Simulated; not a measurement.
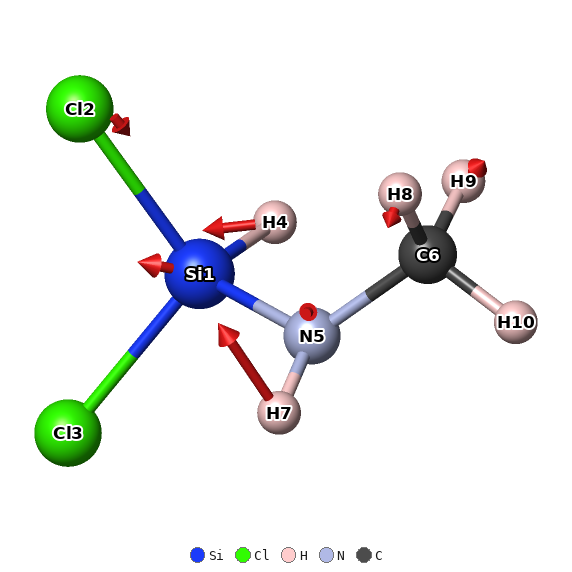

The arrows show one normal mode. Harmonic vibrations computed with RKS PBE0-D4/def2-TZVP at a stationary point of the same level.

### At what wavenumber does it lie?

526 cm⁻¹; it is mode 8 of 24 counted from the lowest.

The PBE0-D4/def2-TZVP vibrational analysis behind this (10 atoms in its input) needed 40 s on 8 threads of AMD EPYC 9R45. The host was shared, and the program was a development build.
